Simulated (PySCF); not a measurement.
# C6H11NOSi (SMILES [H]/N=C\C[SiH2]O[C@]12C[C@H]1C2): what the fields show

The calculation's input:

```
{"job": {"kind": "nmr", "xc": "PBE0", "basis": "pcSseg-1"}, "charge": 0, "multiplicity": 1}
H      4.066917    -0.924413    -0.130547
N      3.689495    -0.563440     0.746614
C      2.859709     0.369001     0.609627
C      2.353946     0.971117    -0.650853
Si     0.672699     0.208886    -1.114925
O     -0.266782     0.669369     0.126690
C     -1.561681     0.387415     0.385299
C     -2.204480    -0.145565     1.620982
C     -2.415222    -0.831807     0.299802
C     -2.775318     0.398534    -0.483833
H      2.435098     0.769023     1.526218
H      2.243437     2.047743    -0.532774
H      3.047841     0.779171    -1.469186
H      0.751108    -1.250332    -1.218265
H      0.190282     0.759701    -2.385160
H     -3.025350     0.404971     2.068698
H     -1.561558    -0.635972     2.340733
H     -2.256261    -1.841904    -0.004678
H     -3.637887     0.984229    -0.183347
H     -2.611140     0.375024    -1.554132
```

Run with:

```sh
OMP_NUM_THREADS=1 python probes_run.py task.json out
```

Geometry: GFN2-xTB.

The calculation used PBE0/pcSseg-1, SCF density, gas phase, non-relativistic in PySCF 2.14.0.

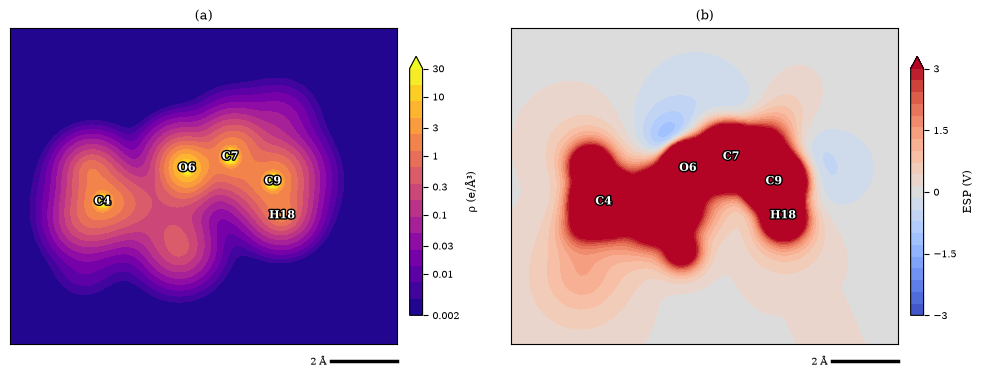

Figure 1. (a) total electron density; (b) molecular electrostatic potential on the plane of atoms C7, C9 and H18.

What do the fields say about this system?

Atoms in the plane: C, O and H. C–O (1.35 Å): ρ at the midpoint is about 2.3 e/Å³, with its minimum of 1.9 e/Å³ about 0.5 Å from C. C–C (1.49 Å): the density is about 1.5 e/Å³ at the midpoint. C–H (1.07 Å): ρ at the midpoint is about 2 e/Å³. In this plane, outside the dense part of the molecule, the potential is most negative (−1.1 V) near O6.

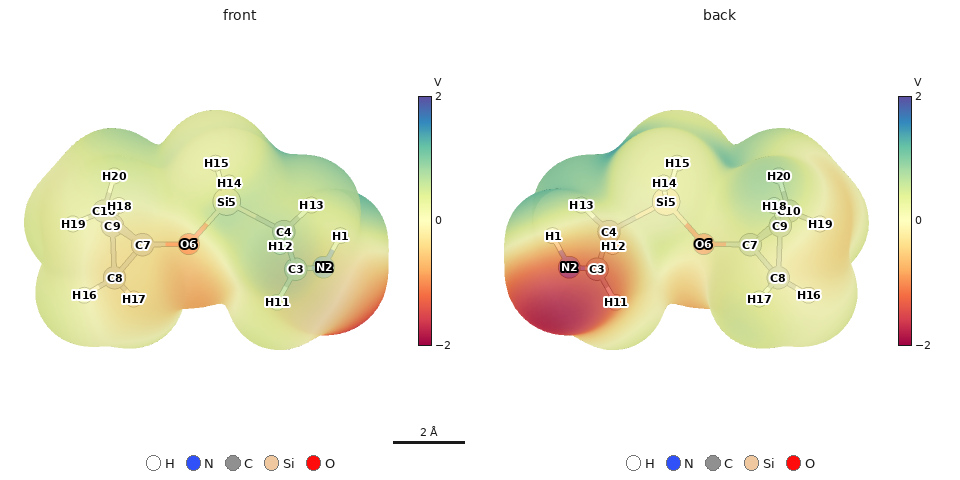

Figure 2. The electrostatic potential painted on the density surface at 0.001 e/bohr³, seen from the front and from behind; red is negative and blue positive.

Which sites attract a positive test charge, and which a negative one?

A positive charge is drawn to the negative regions and a negative charge to the positive ones. The most negative region (about −1.9 V) lies over N2, the most positive (about +1.2 V) over Si5. N2 is a likely acceptor of a hydrogen bond.

Run time: the PBE0/pcSseg-1 NMR shielding run behind this (20 atoms in its input) needed 46 s (wall time) on one thread of Arm Neoverse V2, with a peak memory of 1 GiB. The host was shared, so the time is rough.
